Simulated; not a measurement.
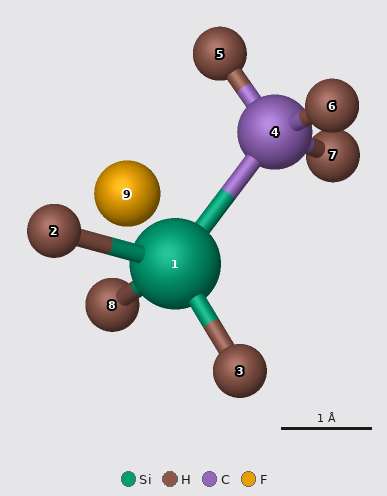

**Figure 1.** The structure as given in the input (ball-and-stick view, seen at a tilt; atoms are numbered from 1 in the order of the input).

**Molecular dynamics of CH6FSi (part 1 of 5)**

- system: CH6FSi, multiplicity 2
- method: UKS revPBE/6-31G*

It belongs to a series of runs on one base structure; here: dynamics from the highest image of the converged band. Figures and captions count atoms from 1; the log counts them from 0 in places.

Input file:
```yaml
crystal:
  periodic: [false, false, false]
  atoms:
    - { symbol: Si, position_ang: [0.065899, -0.002568, 0.08061] }
    - { symbol: H, position_ang: [-0.424718, -0.702767, 1.557418] }
    - { symbol: H, position_ang: [1.557018, 0.129963, 0.053071] }
    - { symbol: C, position_ang: [-0.884391, 1.544079, -0.446371] }
    - { symbol: H, position_ang: [-1.967766, 1.403331, -0.2913] }
    - { symbol: H, position_ang: [-0.565908, 2.425839, 0.13253] }
    - { symbol: H, position_ang: [-0.720792, 1.745279, -1.52007] }
    - { symbol: H, position_ang: [-0.295344, -1.119458, -0.889448] }
    - { symbol: F, position_ang: [-0.121899, 0.396202, 2.129962] }
magnetization:
  spin_polarized: true
  initial_magnetization: 1
basis:
  gaussian: { orbitals: "6-31G*" }
hamiltonian:
  xc: revpbe
md:
  timestep: 0.5
  n_steps: 200
  ensemble: nve
  temperature: 300.0
  initial_velocities: maxwell_boltzmann
  seed: 9444
```

Run on 1 thread of Arm Neoverse V1, 24 GiB of memory available, shared host.

Run as:
```bash
dft run input.yaml --threads 1 --pin off --max-ram 2048MiB --backend cpu --events-out ev --progress --plain --runs-dir out
```

Log:
```
Engine: dft, aarch64-unknown-linux-gnu
Functional definition: revPBE
  parameter kappa = 1.245
  parameter beta = 0.06672455060314922
  exchange = pbe_x(kappa = kappa, mu = beta*pi^2/3)
  correlation = pbe_c(beta = beta)
773 factors; their error is unknown
mean field evaluation 1: about -11717.9167 eV, gradient 3.5e1 eV
mean field evaluation 2: about -11708.8841 eV, gradient 5.5e1 eV
mean field evaluation 4: about -11723.4436 eV, gradient 4.8e0 eV
mean field evaluation 8: about -11723.4777 eV, gradient 4.5e-2 eV
mean field evaluation 16: about -11723.4777 eV, gradient 1.0e-5 eV
mean field -11723.47768513 eV, -430.8298584700 hartree, gradient 1.0e-5 eV, S^2 0.751324; 0 other end points of the search recorded, 0 dependent functions left out
the calculation of the forces begins
reference -11723.47772326 eV, -430.8298598710 hartree; 18, 17 occupied and 43, 44 virtual orbitals, 773 factors
md step     0: t =     0.00 fs  T =   300.0 K  F+E_penalty+E_count = -11723.47768513 eV  E_kin = 0.271446 eV  conserved = -11723.20623913 eV  (27 SCF iters)
these checks for a lower state are left out or cut short: starts, cluster_reference, orbital_swaps, neighbouring_geometries, increment
773 factors; their error is unknown
mean field -11723.47280171 eV, -430.8296790076 hartree, gradient 1.2e-5 eV, S^2 0.751332; 0 other end points of the search recorded, 0 dependent functions left out
the calculation of the forces begins
reference -11723.47283983 eV, -430.8296804085 hartree; 18, 17 occupied and 43, 44 virtual orbitals, 773 factors
md step     1: t =     0.50 fs  T =   294.7 K  F+E_penalty+E_count = -11723.47280171 eV  E_kin = 0.266618 eV  conserved = -11723.20618379 eV  (31 SCF iters)
[... from here on the SCF iterations and repeated set-up lines of each step are left out, up to the last step ...]
md step     2: t =     1.00 fs  T =   279.4 K  F+E_penalty+E_count = -11723.45883010 eV  E_kin = 0.252787 eV  conserved = -11723.20604278 eV  (31 SCF iters)
md step     3: t =     1.50 fs  T =   256.5 K  F+E_penalty+E_count = -11723.43797323 eV  E_kin = 0.232124 eV  conserved = -11723.20584965 eV  (31 SCF iters)
md step     4: t =     2.00 fs  T =   229.5 K  F+E_penalty+E_count = -11723.41327082 eV  E_kin = 0.207628 eV  conserved = -11723.20564302 eV  (31 SCF iters)
md step     5: t =     2.50 fs  T =   201.7 K  F+E_penalty+E_count = -11723.38798969 eV  E_kin = 0.182532 eV  conserved = -11723.20545801 eV  (31 SCF iters)
md step     6: t =     3.00 fs  T =   176.5 K  F+E_penalty+E_count = -11723.36506339 eV  E_kin = 0.159743 eV  conserved = -11723.20532050 eV  (31 SCF iters)
md step     7: t =     3.50 fs  T =   156.3 K  F+E_penalty+E_count = -11723.34666943 eV  E_kin = 0.141423 eV  conserved = -11723.20524625 eV  (31 SCF iters)
md step     8: t =     4.00 fs  T =   142.3 K  F+E_penalty+E_count = -11723.33398052 eV  E_kin = 0.128742 eV  conserved = -11723.20523861 eV  (31 SCF iters)
md step     9: t =     4.50 fs  T =   134.6 K  F+E_penalty+E_count = -11723.32710813 eV  E_kin = 0.121818 eV  conserved = -11723.20528993 eV  (31 SCF iters)
md step    10: t =     5.00 fs  T =   132.5 K  F+E_penalty+E_count = -11723.32522985 eV  E_kin = 0.119848 eV  conserved = -11723.20538231 eV  (31 SCF iters)
md step    11: t =     5.50 fs  T =   134.2 K  F+E_penalty+E_count = -11723.32688288 eV  E_kin = 0.121392 eV  conserved = -11723.20549042 eV  (31 SCF iters)
md step    12: t =     6.00 fs  T =   137.9 K  F+E_penalty+E_count = -11723.33037697 eV  E_kin = 0.124792 eV  conserved = -11723.20558504 eV  (31 SCF iters)
md step    13: t =     6.50 fs  T =   142.1 K  F+E_penalty+E_count = -11723.33424962 eV  E_kin = 0.128607 eV  conserved = -11723.20564245 eV  (31 SCF iters)
md step    14: t =     7.00 fs  T =   145.9 K  F+E_penalty+E_count = -11723.33763546 eV  E_kin = 0.131983 eV  conserved = -11723.20565251 eV  (30 SCF iters)
md step    15: t =     7.50 fs  T =   149.0 K  F+E_penalty+E_count = -11723.34041641 eV  E_kin = 0.134792 eV  conserved = -11723.20562467 eV  (31 SCF iters)
md step    16: t =     8.00 fs  T =   151.9 K  F+E_penalty+E_count = -11723.34306490 eV  E_kin = 0.137479 eV  conserved = -11723.20558616 eV  (31 SCF iters)
md step    17: t =     8.50 fs  T =   155.4 K  F+E_penalty+E_count = -11723.34622035 eV  E_kin = 0.140651 eV  conserved = -11723.20556923 eV  (28 SCF iters)
md step    18: t =     9.00 fs  T =   159.8 K  F+E_penalty+E_count = -11723.35019487 eV  E_kin = 0.144602 eV  conserved = -11723.20559296 eV  (31 SCF iters)
md step    19: t =     9.50 fs  T =   164.7 K  F+E_penalty+E_count = -11723.35467968 eV  E_kin = 0.149028 eV  conserved = -11723.20565176 eV  (31 SCF iters)
md step    20: t =    10.00 fs  T =   169.2 K  F+E_penalty+E_count = -11723.35882701 eV  E_kin = 0.153109 eV  conserved = -11723.20571826 eV  (31 SCF iters)
md step    21: t =    10.50 fs  T =   172.3 K  F+E_penalty+E_count = -11723.36165871 eV  E_kin = 0.155899 eV  conserved = -11723.20575997 eV  (31 SCF iters)
md step    22: t =    11.00 fs  T =   173.3 K  F+E_penalty+E_count = -11723.36255395 eV  E_kin = 0.156796 eV  conserved = -11723.20575830 eV  (31 SCF iters)
md step    23: t =    11.50 fs  T =   172.2 K  F+E_penalty+E_count = -11723.36154003 eV  E_kin = 0.155824 eV  conserved = -11723.20571619 eV  (31 SCF iters)
md step    24: t =    12.00 fs  T =   169.8 K  F+E_penalty+E_count = -11723.35926263 eV  E_kin = 0.153610 eV  conserved = -11723.20565268 eV  (31 SCF iters)
md step    25: t =    12.50 fs  T =   167.0 K  F+E_penalty+E_count = -11723.35670576 eV  E_kin = 0.151115 eV  conserved = -11723.20559109 eV  (31 SCF iters)
md step    26: t =    13.00 fs  T =   165.0 K  F+E_penalty+E_count = -11723.35483538 eV  E_kin = 0.149287 eV  conserved = -11723.20554857 eV  (31 SCF iters)
md step    27: t =    13.50 fs  T =   164.4 K  F+E_penalty+E_count = -11723.35432368 eV  E_kin = 0.148791 eV  conserved = -11723.20553221 eV  (31 SCF iters)
md step    28: t =    14.00 fs  T =   165.6 K  F+E_penalty+E_count = -11723.35541966 eV  E_kin = 0.149878 eV  conserved = -11723.20554169 eV  (31 SCF iters)
md step    29: t =    14.50 fs  T =   168.4 K  F+E_penalty+E_count = -11723.35794600 eV  E_kin = 0.152374 eV  conserved = -11723.20557174 eV  (31 SCF iters)
md step    30: t =    15.00 fs  T =   172.1 K  F+E_penalty+E_count = -11723.36137704 eV  E_kin = 0.155762 eV  conserved = -11723.20561498 eV  (31 SCF iters)
md step    31: t =    15.50 fs  T =   176.1 K  F+E_penalty+E_count = -11723.36496232 eV  E_kin = 0.159300 eV  conserved = -11723.20566215 eV  (31 SCF iters)
md step    32: t =    16.00 fs  T =   179.3 K  F+E_penalty+E_count = -11723.36789246 eV  E_kin = 0.162192 eV  conserved = -11723.20570042 eV  (31 SCF iters)
md step    33: t =    16.50 fs  T =   181.0 K  F+E_penalty+E_count = -11723.36952070 eV  E_kin = 0.163807 eV  conserved = -11723.20571341 eV  (31 SCF iters)
md step    34: t =    17.00 fs  T =   181.2 K  F+E_penalty+E_count = -11723.36963355 eV  E_kin = 0.163949 eV  conserved = -11723.20568443 eV  (31 SCF iters)
md step    35: t =    17.50 fs  T =   180.3 K  F+E_penalty+E_count = -11723.36871433 eV  E_kin = 0.163111 eV  conserved = -11723.20560312 eV  (31 SCF iters)
md step    36: t =    18.00 fs  T =   179.7 K  F+E_penalty+E_count = -11723.36808720 eV  E_kin = 0.162611 eV  conserved = -11723.20547634 eV  (27 SCF iters)
md step    37: t =    18.50 fs  T =   181.8 K  F+E_penalty+E_count = -11723.36979314 eV  E_kin = 0.164459 eV  conserved = -11723.20533418 eV  (30 SCF iters)
md step    38: t =    19.00 fs  T =   188.9 K  F+E_penalty+E_count = -11723.37610800 eV  E_kin = 0.170882 eV  conserved = -11723.20522593 eV  (30 SCF iters)
md step    39: t =    19.50 fs  T =   202.9 K  F+E_penalty+E_count = -11723.38876689 eV  E_kin = 0.183562 eV  conserved = -11723.20520477 eV  (30 SCF iters)
md step    40: t =    20.00 fs  T =   224.2 K  F+E_penalty+E_count = -11723.40815360 eV  E_kin = 0.202852 eV  conserved = -11723.20530160 eV  (30 SCF iters)
md step    41: t =    20.50 fs  T =   251.2 K  F+E_penalty+E_count = -11723.43283781 eV  E_kin = 0.227332 eV  conserved = -11723.20550602 eV  (30 SCF iters)
md step    42: t =    21.00 fs  T =   280.7 K  F+E_penalty+E_count = -11723.45974479 eV  E_kin = 0.253979 eV  conserved = -11723.20576601 eV  (30 SCF iters)
md step    43: t =    21.50 fs  T =   308.3 K  F+E_penalty+E_count = -11723.48495909 eV  E_kin = 0.278952 eV  conserved = -11723.20600675 eV  (30 SCF iters)
md step    44: t =    22.00 fs  T =   330.1 K  F+E_penalty+E_count = -11723.50486603 eV  E_kin = 0.298705 eV  conserved = -11723.20616071 eV  (30 SCF iters)
md step    45: t =    22.50 fs  T =   343.7 K  F+E_penalty+E_count = -11723.51718866 eV  E_kin = 0.310998 eV  conserved = -11723.20619057 eV  (30 SCF iters)
md step    46: t =    23.00 fs  T =   348.6 K  F+E_penalty+E_count = -11723.52155882 eV  E_kin = 0.315458 eV  conserved = -11723.20610058 eV  (30 SCF iters)
md step    47: t =    23.50 fs  T =   346.5 K  F+E_penalty+E_count = -11723.51945279 eV  E_kin = 0.313521 eV  conserved = -11723.20593193 eV  (31 SCF iters)
md step    48: t =    24.00 fs  T =   340.2 K  F+E_penalty+E_count = -11723.51355627 eV  E_kin = 0.307810 eV  conserved = -11723.20574582 eV  (31 SCF iters)
md step    49: t =    24.50 fs  T =   332.9 K  F+E_penalty+E_count = -11723.50682315 eV  E_kin = 0.301225 eV  conserved = -11723.20559864 eV  (31 SCF iters)
md step    50: t =    25.00 fs  T =   327.2 K  F+E_penalty+E_count = -11723.50160702 eV  E_kin = 0.296086 eV  conserved = -11723.20552067 eV  (31 SCF iters)
md step    51: t =    25.50 fs  T =   324.6 K  F+E_penalty+E_count = -11723.49918515 eV  E_kin = 0.293675 eV  conserved = -11723.20551015 eV  (31 SCF iters)
md step    52: t =    26.00 fs  T =   325.2 K  F+E_penalty+E_count = -11723.49976468 eV  E_kin = 0.294219 eV  conserved = -11723.20554533 eV  (31 SCF iters)
md step    53: t =    26.50 fs  T =   328.5 K  F+E_penalty+E_count = -11723.50280732 eV  E_kin = 0.297207 eV  conserved = -11723.20560055 eV  (31 SCF iters)
md step    54: t =    27.00 fs  T =   333.5 K  F+E_penalty+E_count = -11723.50743059 eV  E_kin = 0.301775 eV  conserved = -11723.20565599 eV  (27 SCF iters)
md step    55: t =    27.50 fs  T =   339.3 K  F+E_penalty+E_count = -11723.51274436 eV  E_kin = 0.307049 eV  conserved = -11723.20569577 eV  (32 SCF iters)
md step    56: t =    28.00 fs  T =   345.3 K  F+E_penalty+E_count = -11723.51813268 eV  E_kin = 0.312430 eV  conserved = -11723.20570258 eV  (32 SCF iters)
md step    57: t =    28.50 fs  T =   351.3 K  F+E_penalty+E_count = -11723.52353105 eV  E_kin = 0.317871 eV  conserved = -11723.20566039 eV  (32 SCF iters)
md step    58: t =    29.00 fs  T =   358.2 K  F+E_penalty+E_count = -11723.52965401 eV  E_kin = 0.324087 eV  conserved = -11723.20556656 eV  (32 SCF iters)
md step    59: t =    29.50 fs  T =   367.5 K  F+E_penalty+E_count = -11723.53800614 eV  E_kin = 0.332563 eV  conserved = -11723.20544340 eV  (32 SCF iters)
md step    60: t =    30.00 fs  T =   381.5 K  F+E_penalty+E_count = -11723.55050170 eV  E_kin = 0.345160 eV  conserved = -11723.20534214 eV  (31 SCF iters)
md step    61: t =    30.50 fs  T =   401.6 K  F+E_penalty+E_count = -11723.56866468 eV  E_kin = 0.363338 eV  conserved = -11723.20532691 eV  (30 SCF iters)
md step    62: t =    31.00 fs  T =   427.9 K  F+E_penalty+E_count = -11723.59265811 eV  E_kin = 0.387213 eV  conserved = -11723.20544530 eV  (31 SCF iters)
md step    63: t =    31.50 fs  T =   458.5 K  F+E_penalty+E_count = -11723.62059968 eV  E_kin = 0.414903 eV  conserved = -11723.20569626 eV  (31 SCF iters)
md step    64: t =    32.00 fs  T =   489.2 K  F+E_penalty+E_count = -11723.64862683 eV  E_kin = 0.442610 eV  conserved = -11723.20601666 eV  (30 SCF iters)
md step    65: t =    32.50 fs  T =   514.6 K  F+E_penalty+E_count = -11723.67191095 eV  E_kin = 0.465619 eV  conserved = -11723.20629215 eV  (31 SCF iters)
md step    66: t =    33.00 fs  T =   530.5 K  F+E_penalty+E_count = -11723.68642802 eV  E_kin = 0.480033 eV  conserved = -11723.20639551 eV  (31 SCF iters)
md step    67: t =    33.50 fs  T =   535.6 K  F+E_penalty+E_count = -11723.69086830 eV  E_kin = 0.484618 eV  conserved = -11723.20625068 eV  (30 SCF iters)
md step    68: t =    34.00 fs  T =   532.5 K  F+E_penalty+E_count = -11723.68771633 eV  E_kin = 0.481820 eV  conserved = -11723.20589621 eV  (30 SCF iters)
md step    69: t =    34.50 fs  T =   527.2 K  F+E_penalty+E_count = -11723.68255818 eV  E_kin = 0.477056 eV  conserved = -11723.20550230 eV  (30 SCF iters)
md step    70: t =    35.00 fs  T =   526.3 K  F+E_penalty+E_count = -11723.68147670 eV  E_kin = 0.476196 eV  conserved = -11723.20528040 eV  (30 SCF iters)
md step    71: t =    35.50 fs  T =   533.3 K  F+E_penalty+E_count = -11723.68790443 eV  E_kin = 0.482572 eV  conserved = -11723.20533283 eV  (31 SCF iters)
md step    72: t =    36.00 fs  T =   547.6 K  F+E_penalty+E_count = -11723.70110300 eV  E_kin = 0.495521 eV  conserved = -11723.20558222 eV  (27 SCF iters)
md step    73: t =    36.50 fs  T =   565.2 K  F+E_penalty+E_count = -11723.71727546 eV  E_kin = 0.511421 eV  conserved = -11723.20585405 eV  (30 SCF iters)
md step    74: t =    37.00 fs  T =   581.5 K  F+E_penalty+E_count = -11723.73215549 eV  E_kin = 0.526140 eV  conserved = -11723.20601564 eV  (30 SCF iters)
md step    75: t =    37.50 fs  T =   593.5 K  F+E_penalty+E_count = -11723.74306845 eV  E_kin = 0.537030 eV  conserved = -11723.20603856 eV  (30 SCF iters)
md step    76: t =    38.00 fs  T =   600.7 K  F+E_penalty+E_count = -11723.74947664 eV  E_kin = 0.543509 eV  conserved = -11723.20596807 eV  (32 SCF iters)
md step    77: t =    38.50 fs  T =   604.0 K  F+E_penalty+E_count = -11723.75238034 eV  E_kin = 0.546518 eV  conserved = -11723.20586282 eV  (32 SCF iters)
md step    78: t =    39.00 fs  T =   605.3 K  F+E_penalty+E_count = -11723.75343307 eV  E_kin = 0.547672 eV  conserved = -11723.20576059 eV  (31 SCF iters)
md step    79: t =    39.50 fs  T =   606.4 K  F+E_penalty+E_count = -11723.75431529 eV  E_kin = 0.548638 eV  conserved = -11723.20567716 eV  (31 SCF iters)
md step    80: t =    40.00 fs  T =   608.7 K  F+E_penalty+E_count = -11723.75642640 eV  E_kin = 0.550805 eV  conserved = -11723.20562173 eV  (32 SCF iters)
md step    81: t =    40.50 fs  T =   613.5 K  F+E_penalty+E_count = -11723.76069294 eV  E_kin = 0.555083 eV  conserved = -11723.20561042 eV  (32 SCF iters)
md step    82: t =    41.00 fs  T =   620.7 K  F+E_penalty+E_count = -11723.76732588 eV  E_kin = 0.561666 eV  conserved = -11723.20565941 eV  (31 SCF iters)
md step    83: t =    41.50 fs  T =   629.8 K  F+E_penalty+E_count = -11723.77562792 eV  E_kin = 0.569868 eV  conserved = -11723.20575957 eV  (30 SCF iters)
md step    84: t =    42.00 fs  T =   639.2 K  F+E_penalty+E_count = -11723.78421205 eV  E_kin = 0.578359 eV  conserved = -11723.20585273 eV  (30 SCF iters)
md step    85: t =    42.50 fs  T =   647.7 K  F+E_penalty+E_count = -11723.79192671 eV  E_kin = 0.586079 eV  conserved = -11723.20584795 eV  (31 SCF iters)
md step    86: t =    43.00 fs  T =   655.9 K  F+E_penalty+E_count = -11723.79915955 eV  E_kin = 0.593457 eV  conserved = -11723.20570235 eV  (30 SCF iters)
md step    87: t =    43.50 fs  T =   666.2 K  F+E_penalty+E_count = -11723.80832764 eV  E_kin = 0.602820 eV  conserved = -11723.20550763 eV  (31 SCF iters)
md step    88: t =    44.00 fs  T =   681.8 K  F+E_penalty+E_count = -11723.82238841 eV  E_kin = 0.616927 eV  conserved = -11723.20546140 eV  (30 SCF iters)
md step    89: t =    44.50 fs  T =   703.2 K  F+E_penalty+E_count = -11723.84191735 eV  E_kin = 0.636227 eV  conserved = -11723.20568988 eV  (31 SCF iters)
md step    90: t =    45.00 fs  T =   726.4 K  F+E_penalty+E_count = -11723.86332343 eV  E_kin = 0.657226 eV  conserved = -11723.20609762 eV  (27 SCF iters)
md step    91: t =    45.50 fs  T =   744.7 K  F+E_penalty+E_count = -11723.88028422 eV  E_kin = 0.673848 eV  conserved = -11723.20643661 eV  (30 SCF iters)
md step    92: t =    46.00 fs  T =   752.5 K  F+E_penalty+E_count = -11723.88742548 eV  E_kin = 0.680912 eV  conserved = -11723.20651363 eV  (30 SCF iters)
md step    93: t =    46.50 fs  T =   748.2 K  F+E_penalty+E_count = -11723.88328964 eV  E_kin = 0.676980 eV  conserved = -11723.20630946 eV  (30 SCF iters)
md step    94: t =    47.00 fs  T =   734.8 K  F+E_penalty+E_count = -11723.87076552 eV  E_kin = 0.664824 eV  conserved = -11723.20594127 eV  (31 SCF iters)
md step    95: t =    47.50 fs  T =   718.2 K  F+E_penalty+E_count = -11723.85539530 eV  E_kin = 0.649831 eV  conserved = -11723.20556441 eV  (31 SCF iters)
md step    96: t =    48.00 fs  T =   704.8 K  F+E_penalty+E_count = -11723.84298416 eV  E_kin = 0.637682 eV  conserved = -11723.20530236 eV  (30 SCF iters)
md step    97: t =    48.50 fs  T =   698.9 K  F+E_penalty+E_count = -11723.83761715 eV  E_kin = 0.632393 eV  conserved = -11723.20522407 eV  (31 SCF iters)
md step    98: t =    49.00 fs  T =   702.0 K  F+E_penalty+E_count = -11723.84051924 eV  E_kin = 0.635176 eV  conserved = -11723.20534367 eV  (31 SCF iters)
md step    99: t =    49.50 fs  T =   712.0 K  F+E_penalty+E_count = -11723.84981497 eV  E_kin = 0.644191 eV  conserved = -11723.20562402 eV  (31 SCF iters)
md step   100: t =    50.00 fs  T =   724.1 K  F+E_penalty+E_count = -11723.86116099 eV  E_kin = 0.655188 eV  conserved = -11723.20597294 eV  (30 SCF iters)
md step   101: t =    50.50 fs  T =   732.8 K  F+E_penalty+E_count = -11723.86925941 eV  E_kin = 0.663011 eV  conserved = -11723.20624840 eV  (30 SCF iters)
md step   102: t =    51.00 fs  T =   733.7 K  F+E_penalty+E_count = -11723.87012239 eV  E_kin = 0.663832 eV  conserved = -11723.20629071 eV  (30 SCF iters)
md step   103: t =    51.50 fs  T =   726.7 K  F+E_penalty+E_count = -11723.86349946 eV  E_kin = 0.657493 eV  conserved = -11723.20600662 eV  (31 SCF iters)
md step   104: t =    52.00 fs  T =   716.9 K  F+E_penalty+E_count = -11723.85414482 eV  E_kin = 0.648664 eV  conserved = -11723.20548037 eV  (31 SCF iters)
md step   105: t =    52.50 fs  T =   713.2 K  F+E_penalty+E_count = -11723.85033436 eV  E_kin = 0.645331 eV  conserved = -11723.20500381 eV  (30 SCF iters)
md step   106: t =    53.00 fs  T =   723.3 K  F+E_penalty+E_count = -11723.85938155 eV  E_kin = 0.654473 eV  conserved = -11723.20490875 eV  (24 SCF iters)
md step   107: t =    53.50 fs  T =   748.7 K  F+E_penalty+E_count = -11723.88270862 eV  E_kin = 0.677412 eV  conserved = -11723.20529628 eV  (31 SCF iters)
md step   108: t =    54.00 fs  T =   783.0 K  F+E_penalty+E_count = -11723.91437849 eV  E_kin = 0.708437 eV  conserved = -11723.20594122 eV  (29 SCF iters)
md step   109: t =    54.50 fs  T =   815.6 K  F+E_penalty+E_count = -11723.94441603 eV  E_kin = 0.737928 eV  conserved = -11723.20648828 eV  (30 SCF iters)
md step   110: t =    55.00 fs  T =   837.1 K  F+E_penalty+E_count = -11723.96414961 eV  E_kin = 0.757440 eV  conserved = -11723.20670912 eV  (30 SCF iters)
md step   111: t =    55.50 fs  T =   843.5 K  F+E_penalty+E_count = -11723.96981790 eV  E_kin = 0.763231 eV  conserved = -11723.20658664 eV  (30 SCF iters)
md step   112: t =    56.00 fs  T =   836.4 K  F+E_penalty+E_count = -11723.96302597 eV  E_kin = 0.756784 eV  conserved = -11723.20624166 eV  (30 SCF iters)
```

The revPBE/6-31G* dynamics run behind this (9 atoms in its input) took 8.6 min of wall time on one thread of Arm Neoverse V1. The machine was shared with other jobs. The program was a development build.
